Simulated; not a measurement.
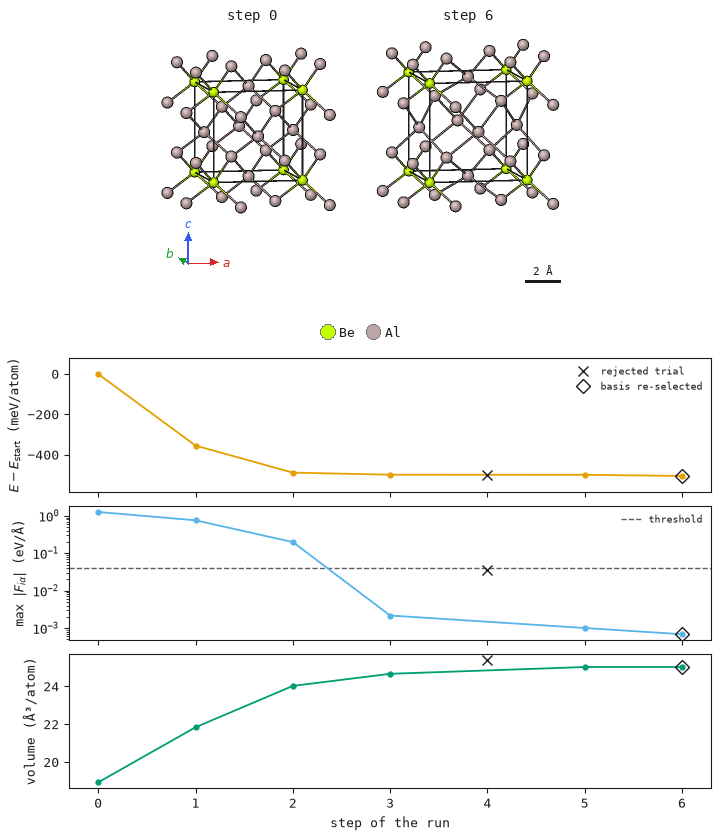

First and last geometry of a relaxation of solid BeAl7 (a generated structure, set up in P-43m) (coarse preliminary run), with the history of the run. A ball-and-stick model of the cell of the calculation, seen slightly off an axis.

Method: DFT PBE, scalar-relativistic, plane waves, PAW.

The input:
```yaml
crystal:
  lattice:
    - [5.33061069, 0.0, 0.0]
    - [0.0, 5.33061069, 0.0]
    - [0.0, 0.0, 5.33061069]
  atoms:
    - { symbol: Be, position: [0.0, 0.0, 0.0] }
    - { symbol: Al, position: [0.25261521, 0.25261521, 0.25261521] }
    - { symbol: Al, position: [0.0, 0.5, 0.5] }
    - { symbol: Al, position: [0.5, 0.5, 0.0] }
    - { symbol: Al, position: [0.5, 0.0, 0.5] }
    - { symbol: Al, position: [0.74738479, 0.25261521, 0.74738479] }
    - { symbol: Al, position: [0.74738479, 0.74738479, 0.25261521] }
    - { symbol: Al, position: [0.25261521, 0.74738479, 0.74738479] }
basis:
  ecutwfc: 420
kpoints:
  mp_grid: { grid: [4, 4, 4] }
hamiltonian:
  xc: pbe
scf:
  occupations: { method: gaussian, width: 0.1 }
  lower_state_search: "off"
output:
  forces: true
  stress: true
  eigenvalues: true
relax:
  adjacent_minimum: "off"
  f_tol: 0.04
  max_steps: 70
  cell: { stress_tol: 0.4 }
```

Launched with:
```bash
dft run input.yaml --threads 1 --pin off --max-ram 2048MiB --backend cpu --events-out ev --progress --plain --runs-dir out
```

### What do the curves and the structures tell?

It converged. Over 4 accepted moves (6 points after the start) the energy falls by 504 meV per atom. The largest force component goes from 1.3 to 0.00068 eV/Å. Pressure: 23.13 GPa at the start and 0.22 GPa at the end. The line search rejected the trial step at point 4 of the run, counted from 0. The SCF was repeated once at an unchanged geometry on a basis and grid sized afresh for the cell, which shifted the energy by 5.6 meV per atom at most. The largest moves relative to the cell, 0.33 Å, are those of Al2, Al6, Al7 and Al8. Al6 goes along [1 −1 1]. Be stays in place. The volume changes by +32.2 %, with a = b = c 5.331 → 5.850 Å (+9.7 %). Some distances before and after: Al2–Al3 2.300 → 2.651 Å, Be1–Al2 2.332 → 2.228 Å. Bond angles that change, for instance: Al2–Al5–Al6 108.3° → 121.9°, Al3–Al7–Al4 110.0° → 102.6°, Be1–Al7–Al3 108.9° → 115.7°. The space group stays P-43m (No. 215).

| step | E − E(0), meV/atom | largest force component, eV/Å | pressure, GPa | volume, Å³/atom | note |
| --- | --- | --- | --- | --- | --- |
| 0 | 0.00 | 1.2660 | 23.13 | 18.934 |  |
| 1 | -353.94 | 0.7585 | 8.62 | 21.846 |  |
| 2 | -487.97 | 0.1987 | 1.86 | 24.030 |  |
| 3 | -498.13 | 0.0022 | 0.59 | 24.671 |  |
| 4 | -497.73 | 0.0363 | -0.59 | 25.396 | rejected |
| 5 | -498.70 | 0.0010 | -0.01 | 25.029 |  |
| 6 | -504.31 | 0.0007 | 0.22 | 25.029 | same geometry, new basis |

The PBE cell relaxation behind this (8 atoms in its input) took 20 s of wall time on one thread of Arm Neoverse V2, with a peak memory of 0.34 GiB. The host was shared, so the time is rough. The program was a development build.
